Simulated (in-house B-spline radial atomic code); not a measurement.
# Dy¹⁹⁺: excited configurations

How much energy does it take to promote electrons of Dy¹⁹⁺ to other shells? Each configuration is solved by itself and compared with the reference.

The numbers are computed with in-house B-spline radial atomic code version 1 (Dirac-Hartree-Fock, average of configuration, Fermi nucleus, basis-set limit), except any that are marked as measured or tabulated.

### Step 1. What is computed

- element: dysprosium (Z = 66)
- charge: +19
- electrons: 47
- configuration: [Kr] 4d10 4f1
- Hamiltonian: Dirac-Coulomb
- nucleus: Fermi, rms radius 5.222 fm

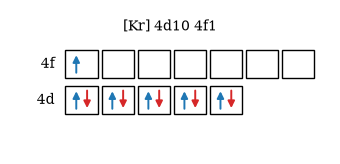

Occupation of the outer shells (arrows by Hund's rule).

The boxes only draw the lowest term's filling; these runs average over all states of the configuration.

Input settings:

```ini
Z = 66
electrons = 47.0
configuration = [Kr] 4d10 4f1
hamiltonian = dirac
method = hf
spin_polarised = False
nucleus = fermi
rms_radius = 5.2218
mass_number = 164
atomic_mass = 163.929180819
speed_of_light = 137.035999084
```

From the earlier run of the reference: total energy -12035.083485 hartree. Levels, eight at most:

| orbital | occupation | energy (eV) | <r> (bohr) |
| --- | --- | --- | --- |
| 3d5/2 | 6 | -1826.48 | 0.2129 |
| 4s1/2 | 2 | -904.39 | 0.5123 |
| 4p1/2 | 2 | -820.02 | 0.5182 |
| 4p3/2 | 4 | -777.54 | 0.5416 |
| 4d3/2 | 4 | -635.31 | 0.5529 |
| 4d5/2 | 6 | -627.01 | 0.5606 |
| 4f5/2 | 0.428571 | -469.25 | 0.5646 |
| 4f7/2 | 0.571429 | -467.72 | 0.5678 |

### Step 2. [Kr] 4d10 5f1

Settings: those of step 1 with these lines changed.

```diff
@@ -2,3 +2,3 @@
 electrons = 47.0
-configuration = [Kr] 4d10 4f1
+configuration = [Kr] 4d10 5f1
 hamiltonian = dirac
```

Results of the run (chosen fields of its result record, rounded):

```text
{
  "status": "converged",
  "scf [iteration, energy, orbital gradient]": [
    [1, -11983.4641618, 2.37],
    [2, -12024.6280041, 0.595],
    [3, -12027.3070104, 0.209],
    [4, -12027.6598453, 0.0818],
    [5, -12027.7107496, 0.0215],
    [6, -12027.7146269, 0.000834],
    [7, -12027.7146318, 2.19e-05],
    [8, -12027.7146319, 8.19e-07],
    [9, -12027.7146319, 6.92e-08]
  ],
  "energy [hartree]": {"total": -12027.7146319, "kinetic": 13202.6371351, "nuclear": -28756.8509306, "coulomb": 3767.08246268, "exact_exchange": -240.583298992},
  "breit [hartree]": {"gaunt": 12.89053, "retardation": -1.356953, "frequency_dependence": -0.1852976},
  "qed [hartree]": {"self_energy": 9.095684, "uehling": -1.512566, "wichmann_kroll": 0.05022298},
  "recoil [hartree]": 0.0259641,
  "total_with_corrections [hartree]": -12008.7070459,
  "orbitals [hartree, bohr; first row names the columns]": [
    ["name", "occ", "eps", "<r>"],
    ["1s1/2", 2.0, -2007.2236, 0.021115],
    ["2s1/2", 2.0, -354.48746, 0.089174],
    ["2p1/2", 2.0, -337.24233, 0.07449],
    ["2p3/2", 4.0, -307.78163, 0.08151],
    ["3s1/2", 2.0, -95.712481, 0.23303],
    ["3p1/2", 2.0, -88.198654, 0.22305],
    ["3p3/2", 4.0, -81.94567, 0.23601],
    ["3d3/2", 4.0, -69.216681, 0.20875],
    ["3d5/2", 6.0, -67.872945, 0.21277],
    ["4s1/2", 2.0, -33.832509, 0.51005],
    ["4p1/2", 2.0, -30.720513, 0.5155],
    ["4p3/2", 4.0, -29.139586, 0.5385],
    ["4d3/2", 4.0, -23.888645, 0.54844],
    ["4d5/2", 6.0, -23.578244, 0.55596],
    ["5f5/2", 0.42857, -9.7951606, 1.2357],
    ["5f7/2", 0.57143, -9.7762903, 1.2384]
  ],
  "sum_r [bohr^k]": {"-1": 435.7245, "1": 15.6352, "2": 8.819763},
  "energy_minus_base [hartree]": 7.36885326,
  "energy_minus_base_with_corrections [hartree]": 7.37273209
}
```

It took 0.9 s on 1 thread, shared host.

energy_minus_base is the energy less that of the reference run.

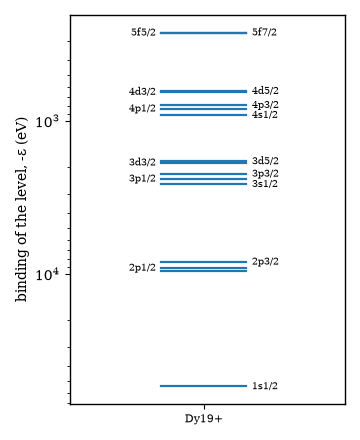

Orbital energies of this run on a logarithmic scale.

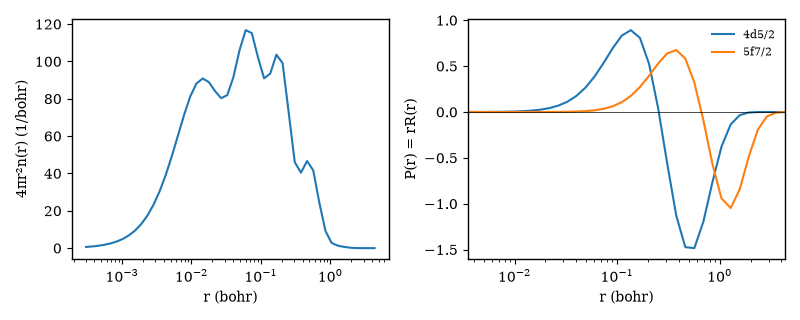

Radial density (left) and the radial functions of 4d5/2, 5f7/2 (right).

On the record's full grid the radial density has clear maxima near r = 0.015, 0.060, 0.17, 0.46 bohr.

X-ray form factor of the spherical density:

| sinθ/λ (1/Å) | f (electrons) |
| --- | --- |
| 0 | 47.000 |
| 0.1 | 46.362 |
| 0.2 | 44.576 |
| 0.3 | 41.957 |
| 0.4 | 38.862 |
| 0.6 | 32.328 |
| 0.8 | 26.449 |
| 1 | 21.927 |
| 1.4 | 16.673 |
| 1.8 | 13.642 |
| 2.5 | 9.229 |
| 4 | 4.987 |
| 6 | 3.228 |

### Step 3. Run with [Kr] 4d9 4f1 8s1

Settings: those of step 2 with these lines changed.

```diff
@@ -2,3 +2,3 @@
 electrons = 47.0
-configuration = [Kr] 4d10 5f1
+configuration = [Kr] 4d9 4f1 8s1
 hamiltonian = dirac
```

From the record:

```text
{
  "status": "converged",
  "scf [iteration, energy, orbital gradient]": [
    [1, -11970.510697, 2.41],
    [2, -12012.9743084, 0.718],
    [3, -12016.0739328, 0.258],
    [4, -12016.4783864, 0.0933],
    [5, -12016.5336201, 0.0278],
    [6, -12016.5385571, 0.00121],
    [7, -12016.5385667, 1.93e-05],
    [8, -12016.5385667, 6.61e-07],
    [9, -12016.5385667, 8.05e-08]
  ],
  "energy [hartree]": {"total": -12016.5385667, "kinetic": 13191.5457326, "nuclear": -28707.4332181, "coulomb": 3737.8992761, "exact_exchange": -238.550357284},
  "breit [hartree]": {"gaunt": 12.87728, "retardation": -1.35499, "frequency_dependence": -0.1853193},
  "qed [hartree]": {"self_energy": 9.097625, "uehling": -1.512889, "wichmann_kroll": 0.05023354},
  "recoil [hartree]": 0.02594691,
  "total_with_corrections [hartree]": -11997.5406796,
  "orbitals [hartree, bohr; first row names the columns]": [
    ["name", "occ", "eps", "<r>"],
    ["1s1/2", 2.0, -2007.99, 0.021115],
    ["2s1/2", 2.0, -355.21684, 0.089162],
    ["2p1/2", 2.0, -337.98203, 0.074479],
    ["2p3/2", 4.0, -308.51476, 0.081497],
    ["3s1/2", 2.0, -96.298158, 0.23292],
    ["3p1/2", 2.0, -88.79169, 0.22293],
    ["3p3/2", 4.0, -82.530886, 0.23587],
    ["3d3/2", 4.0, -69.819111, 0.20892],
    ["3d5/2", 6.0, -68.472424, 0.21296],
    ["4s1/2", 2.0, -34.315275, 0.50954],
    ["4p1/2", 2.0, -31.187214, 0.51497],
    ["4p3/2", 4.0, -29.603561, 0.53793],
    ["4d3/2", 3.6, -24.420388, 0.54701],
    ["4d5/2", 5.4, -24.109557, 0.55444],
    ["4f5/2", 0.42857, -18.295647, 0.55383],
    ["4f7/2", 0.57143, -18.23705, 0.55684],
    ["8s1/2", 1.0, -4.5521698, 3.3085]
  ],
  "sum_r [bohr^k]": {"-1": 434.9758, "1": 17.69215, "2": 19.24051},
  "energy_minus_base [hartree]": 18.5449184,
  "energy_minus_base_with_corrections [hartree]": 18.5390984
}
```

Wall time 1.3 s (1 thread, shared host).

### Step 4. Run with [Kr] 4d9 4f1 8g1

Settings: those of step 3 with these lines changed.

```diff
@@ -2,3 +2,3 @@
 electrons = 47.0
-configuration = [Kr] 4d9 4f1 8s1
+configuration = [Kr] 4d9 4f1 8g1
 hamiltonian = dirac
```

From the record:

```text
{
  "status": "converged",
  "scf [iteration, energy, orbital gradient]": [
    [1, -11969.0830654, 2.4],
    [2, -12011.6446162, 0.718],
    [3, -12014.7393956, 0.258],
    [4, -12015.1439177, 0.0935],
    [5, -12015.1992902, 0.0278],
    [6, -12015.2042156, 0.00121],
    [7, -12015.2042258, 2.55e-05],
    [8, -12015.2042258, 1.04e-06],
    [9, -12015.2042258, 9.63e-08]
  ],
  "energy [hartree]": {"total": -12015.2042258, "kinetic": 13189.9678119, "nuclear": -28701.8214042, "coulomb": 3735.18022675, "exact_exchange": -238.530860284},
  "breit [hartree]": {"gaunt": 12.87564, "retardation": -1.354795, "frequency_dependence": -0.1853403},
  "qed [hartree]": {"self_energy": 9.096277, "uehling": -1.512679, "wichmann_kroll": 0.0502267},
  "recoil [hartree]": 0.02594419,
  "total_with_corrections [hartree]": -11996.2089555,
  "orbitals [hartree, bohr; first row names the columns]": [
    ["name", "occ", "eps", "<r>"],
    ["1s1/2", 2.0, -2008.0653, 0.021115],
    ["2s1/2", 2.0, -355.28395, 0.089162],
    ["2p1/2", 2.0, -338.0515, 0.074479],
    ["2p3/2", 4.0, -308.58364, 0.081496],
    ["3s1/2", 2.0, -96.356345, 0.23292],
    ["3p1/2", 2.0, -88.851881, 0.22292],
    ["3p3/2", 4.0, -82.590453, 0.23586],
    ["3d3/2", 4.0, -69.880447, 0.20891],
    ["3d5/2", 6.0, -68.533554, 0.21295],
    ["4s1/2", 2.0, -34.363927, 0.50956],
    ["4p1/2", 2.0, -31.237863, 0.51494],
    ["4p3/2", 4.0, -29.653963, 0.53789],
    ["4d3/2", 3.6, -24.471659, 0.54697],
    ["4d5/2", 5.4, -24.160747, 0.5544],
    ["4f5/2", 0.42857, -18.347732, 0.55375],
    ["4f7/2", 0.57143, -18.289092, 0.55676],
    ["8g7/2", 0.44444, -3.2180952, 4.1377],
    ["8g9/2", 0.55556, -3.2175495, 4.1388]
  ],
  "sum_r [bohr^k]": {"-1": 434.8907, "1": 18.52113, "2": 26.50965},
  "energy_minus_base [hartree]": 19.8792593,
  "energy_minus_base_with_corrections [hartree]": 19.8708225
}
```

Run time: 1.6 s. Hardware: 1 thread, shared host.

### Step 5. Run with [Kr] 4d10 6s1

Settings: those of step 4 with these lines changed.

```diff
@@ -2,3 +2,3 @@
 electrons = 47.0
-configuration = [Kr] 4d9 4f1 8g1
+configuration = [Kr] 4d10 6s1
 hamiltonian = dirac
```

From the record:

```text
{
  "status": "converged",
  "scf [iteration, energy, orbital gradient]": [
    [1, -11983.3656276, 2.45],
    [2, -12024.3621827, 0.591],
    [3, -12026.9410398, 0.218],
    [4, -12027.2866185, 0.0856],
    [5, -12027.3367276, 0.0221],
    [6, -12027.3405863, 0.000889],
    [7, -12027.3405902, 1.47e-05],
    [8, -12027.3405902, 5.73e-07]
  ],
  "energy [hartree]": {"total": -12027.3405903, "kinetic": 13203.0683634, "nuclear": -28747.7231349, "coulomb": 3757.90509106, "exact_exchange": -240.590909871},
  "breit [hartree]": {"gaunt": 12.89534, "retardation": -1.357373, "frequency_dependence": -0.1852614},
  "qed [hartree]": {"self_energy": 9.099984, "uehling": -1.513228, "wichmann_kroll": 0.05024447},
  "recoil [hartree]": 0.02597621,
  "total_with_corrections [hartree]": -12008.3249061,
  "orbitals [hartree, bohr; first row names the columns]": [
    ["name", "occ", "eps", "<r>"],
    ["1s1/2", 2.0, -2007.3937, 0.021115],
    ["2s1/2", 2.0, -354.69095, 0.089176],
    ["2p1/2", 2.0, -337.43691, 0.074493],
    ["2p3/2", 4.0, -307.9789, 0.081514],
    ["3s1/2", 2.0, -95.93818, 0.233],
    ["3p1/2", 2.0, -88.418404, 0.22304],
    ["3p3/2", 4.0, -82.164967, 0.23599],
    ["3d3/2", 4.0, -69.432774, 0.20873],
    ["3d5/2", 6.0, -68.089201, 0.21275],
    ["4s1/2", 2.0, -34.029469, 0.50956],
    ["4p1/2", 2.0, -30.90936, 0.51511],
    ["4p3/2", 4.0, -29.32543, 0.53807],
    ["4d3/2", 4.0, -24.070825, 0.54781],
    ["4d5/2", 6.0, -23.759645, 0.5553],
    ["6s1/2", 1.0, -9.4078372, 1.6142]
  ],
  "sum_r [bohr^k]": {"-1": 435.5862, "1": 16.002, "2": 9.962686},
  "energy_minus_base [hartree]": 7.74289487,
  "energy_minus_base_with_corrections [hartree]": 7.75487191
}
```

Run time: 0.63 s. Hardware: 1 thread, shared host.

### Step 6. Run with [Kr] 4d9 4f1 8d1

Settings: those of step 5 with these lines changed.

```diff
@@ -2,3 +2,3 @@
 electrons = 47.0
-configuration = [Kr] 4d10 6s1
+configuration = [Kr] 4d9 4f1 8d1
 hamiltonian = dirac
```

From the record:

```text
{
  "status": "converged",
  "scf [iteration, energy, orbital gradient]": [
    [1, -11969.8797048, 2.4],
    [2, -12012.237842, 0.735],
    [3, -12015.440735, 0.262],
    [4, -12015.8561867, 0.0943],
    [5, -12015.911971, 0.0281],
    [6, -12015.9171641, 0.00125],
    [7, -12015.9171752, 2.82e-05],
    [8, -12015.9171752, 1.14e-06],
    [9, -12015.9171752, 9.26e-08]
  ],
  "energy [hartree]": {"total": -12015.9171752, "kinetic": 13190.6896555, "nuclear": -28704.6486173, "coulomb": 3736.58388362, "exact_exchange": -238.542097006},
  "breit [hartree]": {"gaunt": 12.87659, "retardation": -1.354976, "frequency_dependence": -0.1853363},
  "qed [hartree]": {"self_energy": 9.09623, "uehling": -1.512671, "wichmann_kroll": 0.05022643},
  "recoil [hartree]": 0.02594218,
  "total_with_corrections [hartree]": -11996.9211722,
  "orbitals [hartree, bohr; first row names the columns]": [
    ["name", "occ", "eps", "<r>"],
    ["1s1/2", 2.0, -2008.0219, 0.021115],
    ["2s1/2", 2.0, -355.24271, 0.089163],
    ["2p1/2", 2.0, -338.0096, 0.074479],
    ["2p3/2", 4.0, -308.54211, 0.081497],
    ["3s1/2", 2.0, -96.324582, 0.23293],
    ["3p1/2", 2.0, -88.819518, 0.22294],
    ["3p3/2", 4.0, -82.558866, 0.23587],
    ["3d3/2", 4.0, -69.847347, 0.20892],
    ["3d5/2", 6.0, -68.500703, 0.21296],
    ["4s1/2", 2.0, -34.342197, 0.50959],
    ["4p1/2", 2.0, -31.216089, 0.51497],
    ["4p3/2", 4.0, -29.632436, 0.53793],
    ["4d3/2", 3.6, -24.45012, 0.54699],
    ["4d5/2", 5.4, -24.139288, 0.55442],
    ["4f5/2", 0.42857, -18.325141, 0.55382],
    ["4f7/2", 0.57143, -18.266545, 0.55683],
    ["8d3/2", 0.4, -3.9408013, 3.6752],
    ["8d5/2", 0.6, -3.924094, 3.6914]
  ],
  "sum_r [bohr^k]": {"-1": 434.9336, "1": 18.06854, "2": 22.25203},
  "energy_minus_base [hartree]": 19.1663099,
  "energy_minus_base_with_corrections [hartree]": 19.1586059
}
```

Run time: 1.4 s. Hardware: 1 thread, shared host.

### Step 7. All configurations in order

| net move | configuration | energy above the reference (eV) | with Breit, QED, recoil (eV) | largest <r> (bohr) |
| --- | --- | --- | --- | --- |
| 4f → 5f | [Kr] 4d10 5f1 | 200.52 | 200.62 | 1.24 |
| 4f → 6s | [Kr] 4d10 6s1 | 210.69 | 211.02 | 1.61 |
| 4d → 8s | [Kr] 4d9 4f1 8s1 | 504.63 | 504.47 | 3.31 |
| 4d → 8d | [Kr] 4d9 4f1 8d1 | 521.54 | 521.33 | 3.69 |
| 4d → 8g | [Kr] 4d9 4f1 8g1 | 540.94 | 540.71 | 4.14 |

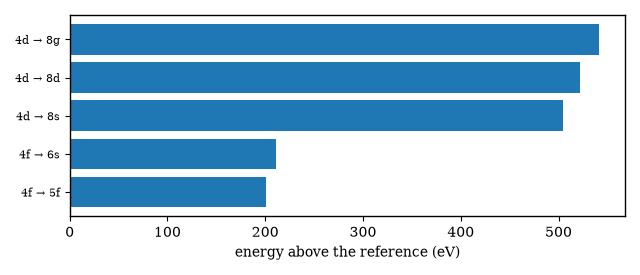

Energy of each configuration above the reference.

Quantum defects of the promoted electron, δ = n − ζ/√(−2ε) with ζ = 20 and ε its orbital energy in hartree:

| promotion | δ |
| --- | --- |
| 4f → 5f | 0.479 |
| 4f → 6s | 1.389 |
| 4d → 8s | 1.372 |
| 4d → 8d | 0.867 |
| 4d → 8g | 0.116 |

What this shows: The lowest of them is 4f → 5f at 200.52 eV and the highest 4d → 8g at 540.94 eV. 3 of them lie above the ionisation threshold that Koopmans' theorem gives (467.72 eV), where such states can decay by emitting an electron. The defect is largest for 6s (1.39) and least for 8g (0.12): low angular momentum penetrates the core, high angular momentum stays outside it. Two partly filled shells share a symmetry and can mix in the average, which may lower the energy, for: 4d → 8d. These are averages over configurations, without correlation, not spectroscopic levels.
